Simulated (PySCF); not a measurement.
**C₂HO₄, charge −1, SMILES `O=C([O-])C(=O)O`: what the electrons do**

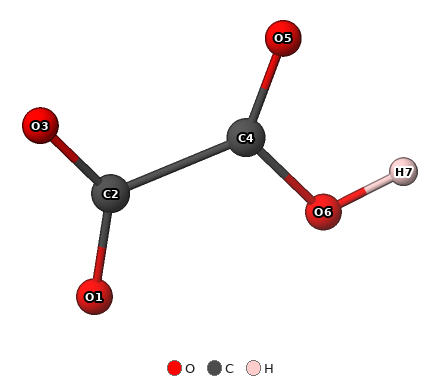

The molecule, with its atoms numbered as below. No frequency check shows the geometry to be a minimum.

Coordinates in Å:

```
O1       1.2865    1.2017    0.0000
C2       0.8988    0.0323    0.0000
O3       1.5217   -1.0301    0.0000
C4      -0.6886   -0.1506    0.0000
O5      -1.2980   -1.1996    0.0000
O6      -1.3766    1.0142    0.0000
H7      -2.3299    0.8198    0.0000
```

## 1. Removing or adding an electron

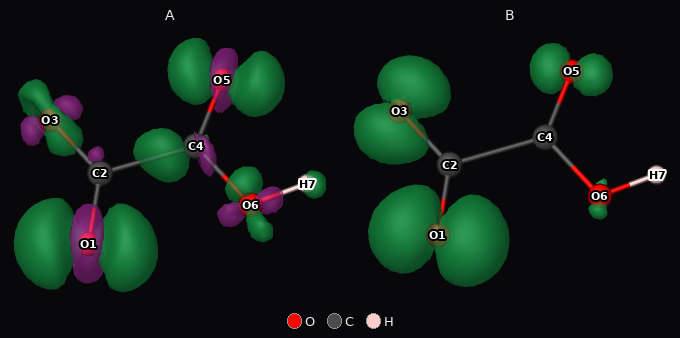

The Fukui function f⁻ from two separate SCF calculations and the density of the HOMO, at ±0.04 e/Å³ (green positive, purple negative).

PySCF calculation, PBE/def2-SVPD, gas phase; geometry: GFN2-xTB.

Q: Which panel is which, and how good is the frozen-orbital picture?

A: A is f⁻ (it has negative regions), B the HOMO density. The HOMO lies on O1 (56 %), O3 (24 %) and C2 (8 %); f⁻ (Hirshfeld-condensed) is largest on O1 (0.33) and O5 (0.20); the vertical detachment energy is 3.88 eV (the stability of the neutral species's solution wasn't checked). Relaxation shifts 32 % of the electron between atoms. The orbital energy is −0.34 eV.

## 2. Localised orbitals

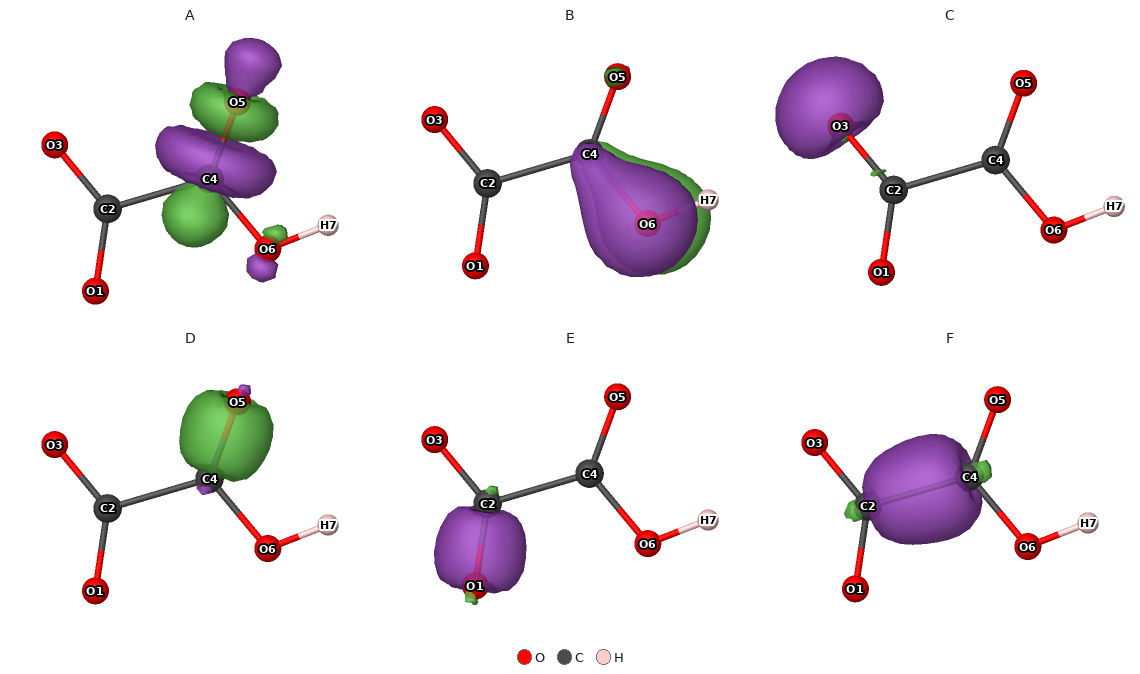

Intrinsic bond orbitals (IBO), occupied and valence-virtual; each surface holds about 80 % of the orbital's density. Energies are diagonal elements of the Fock matrix.

Level of theory: TPSSh/6-311G** (PySCF), at a geometry from GFN2-xTB. The basis has no diffuse functions, which an anion needs.

Q: Name the orbitals, with their atomic make-up and energies.

A: By panel:
- A: σ* orbital C4–O5 (C4 60 %, O5 38 %; 19.4 eV)
- B: lone pair on O6 (p-type) (O6 90 %, C4 8 %; −5.1 eV)
- C: lone pair on O3 (sp0.7-type) (O3 100 %; −8.6 eV)
- D: σ bond O5–C4 (O5 61 %, C4 39 %; −19.6 eV)
- E: σ bond O1–C2 (O1 61 %, C2 39 %; −17.2 eV)
- F: σ bond C4–C2 (C4 57 %, C2 42 %; −9.9 eV)

## 3. The π system

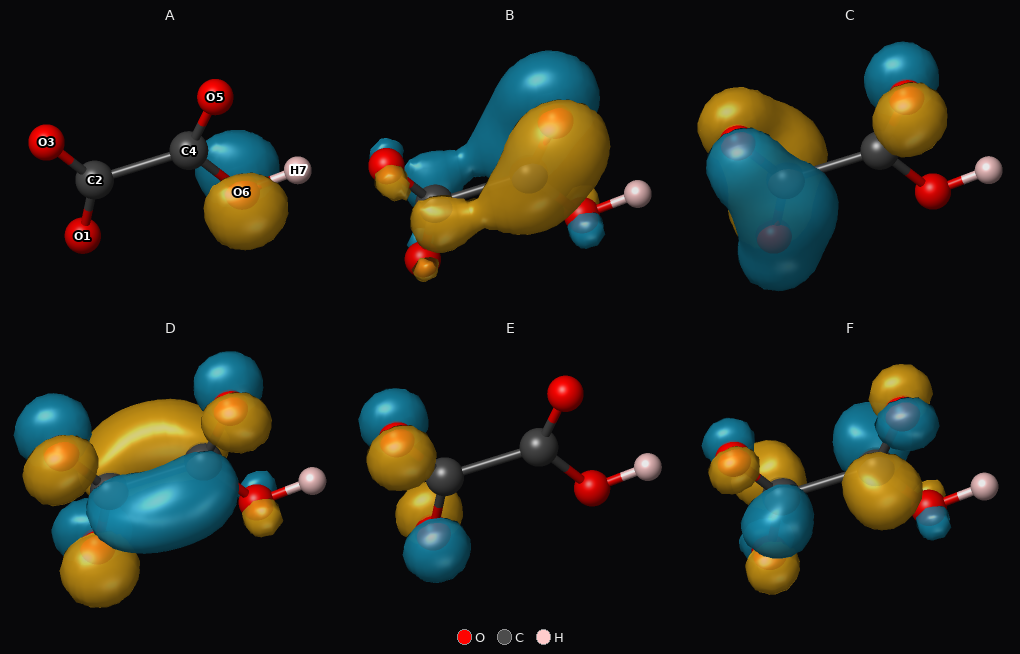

Natural orbitals of the π active space, CASSCF(8,6), triplet state at the geometry of the singlet, in order of falling occupation.

PySCF calculation, def2-SVP basis, gas phase; geometry: GFN2-xTB. The basis has no diffuse functions, which an anion needs.

Q: What are the natural occupation numbers?

A: A 2.00, B 1.99, C 1.97, D 1.00, E 1.00, F 0.04.

Q: Where does the lowest triplet lie relative to the singlet, at this geometry and within this active space?

A: 5.04 eV above it by strongly contracted NEVPT2 (+4.79 eV by CASSCF); a small basis tends to put such gaps a few tenths of an eV too high. This is a vertical energy for π states alone; a state that uses lone pairs or σ orbitals may lie lower.

Run times: 3 timed runs behind this (inputs of 7 atoms) took 42 s to 7 min of wall time each, on one thread of AMD EPYC (Zen 3). The hosts were shared with other jobs, which can slow a run.
